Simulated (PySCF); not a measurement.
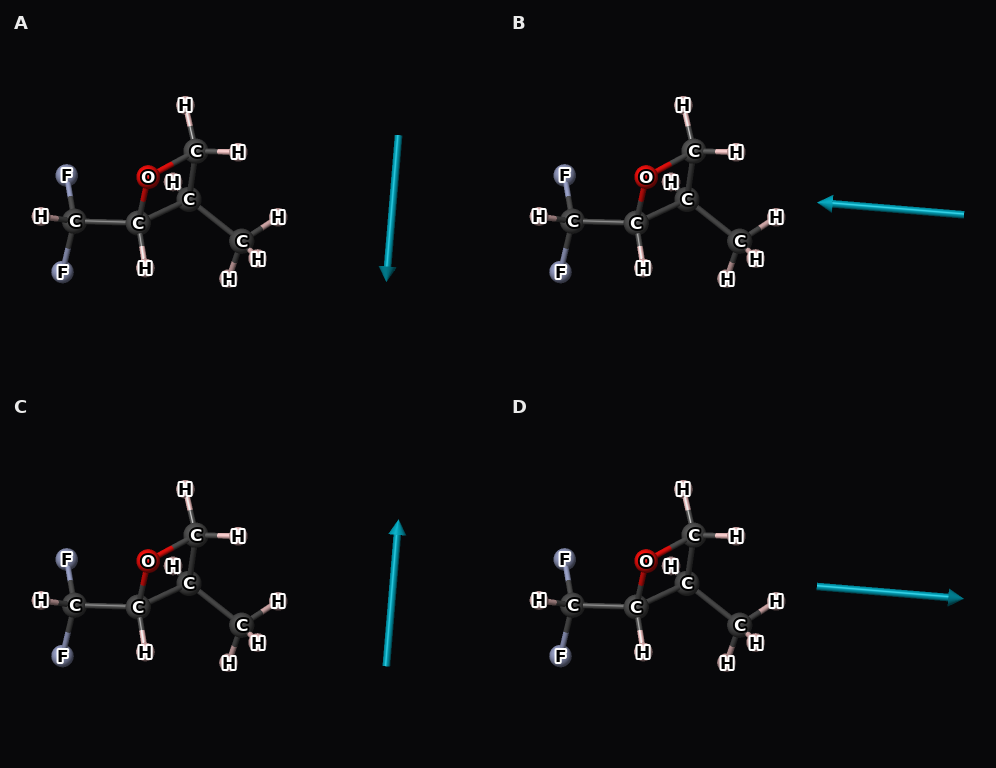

The same molecule four times, each with an arrow. Geometry: an end point of a reaction path computed with GFN2-xTB. Properties computed with PBE0/pcSseg-1, gas phase (PySCF 2.14.0).

### Which arrow points along the dipole moment, from the negative to the positive end?

D. The dipole moment is 1.88 D.

The PBE0/pcSseg-1 NMR shielding run behind this (16 atoms in its input) needed 29 s of wall time on one thread of Intel Xeon Platinum 8375C, with a peak memory of 0.79 GiB. The host was shared with other jobs.
